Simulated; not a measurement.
# Structure: TiGe₂N₄ monolayer

TiGe₂N₄ monolayer; a = 3.037 Å in the plane. This is the relaxed structure, by PBE with D3(BJ) dispersion.

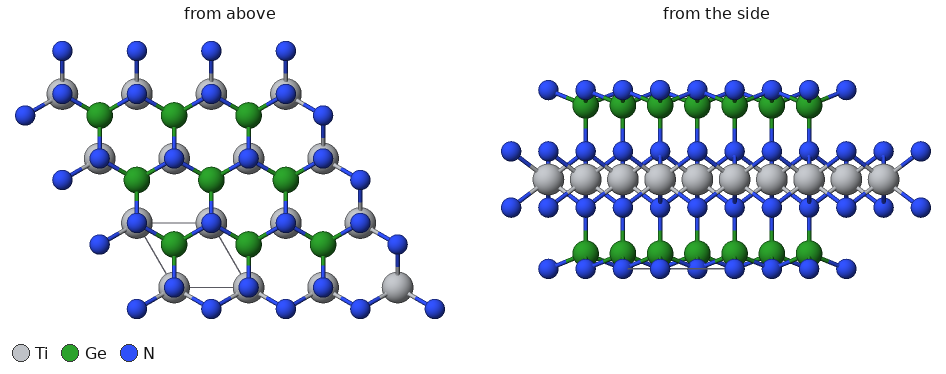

From bottom to top the planes hold N, Ge, N, Ti, N, Ge, N, and the layer measures 7.29 Å from the lowest to the highest nuclei. Around each Ti lie six N, at the corners of a trigonal prism, 2.09 Å away. Around each Ge lie four N, at the corners of a tetrahedron, 1.86–1.88 Å away. Seen from above, the lower neighbours of Ti hide right under the upper ones, as in any trigonal prism that stands upright.

Cost of the run (cell relaxation, PBE-D3(BJ), TiGe2N4, 7 atoms, k-mesh 12×12×1, cutoff 420 eV): 2.1 min of wall time on 2 threads of Intel Xeon Platinum 8375C at 2.90GHz (Ice Lake), shared host.
